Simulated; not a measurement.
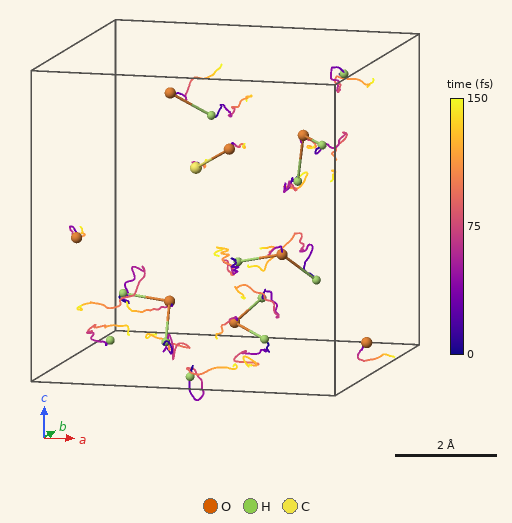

First-principles dynamics of a periodic cell with 6 H2O + 1 CO2 at 1.027 g/cm³, 150 fs long. Lines trace each atom's path, coloured by time; spheres stand at the starting positions. Seen slightly off an axis in the simulation cell.

All numbers below come from an electronic-structure code, DFT PBEsol, scalar-relativistic, plane waves, PAW. Settings: plane-wave cutoff 420 eV; k-point mesh 1 × 1 × 1; Fermi-Dirac smearing 0.02 eV; low-accuracy preset; Langevin thermostat (NVT); set temperature 700 K; time step 0.5 fs; H given the mass 2.014 u; friction 0.02 per fs.

Input file:
```yaml
accuracy: low
crystal:
  lattice:
    - [6.265827, 0.0, 0.0]
    - [0.0, 6.265827, 0.0]
    - [0.0, 0.0, 6.265827]
  atoms:
    - { symbol: O, position: [0.89572865, 0.75120243, 1.04291898] }
    - { symbol: H, position: [0.84756271, 0.65471006, 0.92135707] }
    - { symbol: H, position: [1.03847928, 0.79905841, 1.00349611] }
    - { symbol: O, position: [0.37958169, 0.28190603, 0.89947316] }
    - { symbol: H, position: [0.49383851, 0.35649056, 0.82018268] }
    - { symbol: H, position: [0.46801216, 0.19838898, 1.00469478] }
    - { symbol: O, position: [0.6331401, 0.13107719, 0.19778585] }
    - { symbol: H, position: [0.68488916, 0.26999573, 0.25611463] }
    - { symbol: H, position: [0.75683937, 0.04035584, 0.16415671] }
    - { symbol: O, position: [0.76287031, 0.47827824, 0.74840611] }
    - { symbol: H, position: [0.85866091, 0.35614277, 0.74121502] }
    - { symbol: H, position: [0.73309256, 0.5190575, 0.59214154] }
    - { symbol: O, position: [0.67571126, 0.53897745, 0.35143603] }
    - { symbol: H, position: [0.76285084, 0.63295294, 0.25749803] }
    - { symbol: H, position: [0.52252587, 0.56932729, 0.31610988] }
    - { symbol: O, position: [0.29421678, 0.5813964, 0.17656868] }
    - { symbol: H, position: [0.13825821, 0.59460953, 0.19282149] }
    - { symbol: H, position: [0.31412309, 0.46361184, 0.06623534] }
    - { symbol: C, position: [0.27644394, 0.95751233, 0.54287925] }
    - { symbol: O, position: [0.4131157, 0.86111387, 0.62527591] }
    - { symbol: O, position: [0.1357496, 1.05001951, 0.46099988] }
basis:
  ecutwfc: 420.0
kpoints:
  mp_grid: { grid: [1, 1, 1] }
hamiltonian:
  xc: pbesol
scf:
  occupations: { method: fermi_dirac, width: 0.02 }
  lower_state_search: "off"
md:
  timestep: 0.5
  n_steps: 300
  ensemble: nvt_langevin
  temperature: 700.0
  initial_velocities: maxwell_boltzmann
  seed: 620849
  friction: 0.02
  masses: [{ species: H, mass: 2.014 }]
```

Launched with:
```bash
dft run input.yaml --threads 1 --pin off --max-ram 3072MiB --backend cpu --events-out ev --progress --plain --runs-dir out
```

Question: What do the traces tell about the motion?

Answer: Root-mean-square distances from the starting positions over the second half, with the common drift of all atoms taken out: H 0.77 Å, O 0.58 Å, C 0.36 Å. The heavy atoms stay within a fraction of a molecule's size of their starting places; so short a run doesn't tell a liquid from a solid.

Limits of the set-up: the program's low-accuracy preset was used; masses were changed (H 2.014 u), which shifts the vibrations; the periodic images lie only 6.3 Å apart, so the values are limited by the cell's size.

The run took 5.4 min on 1 thread of Arm Neoverse V2, on a shared host, peak memory 0.33 GiB.
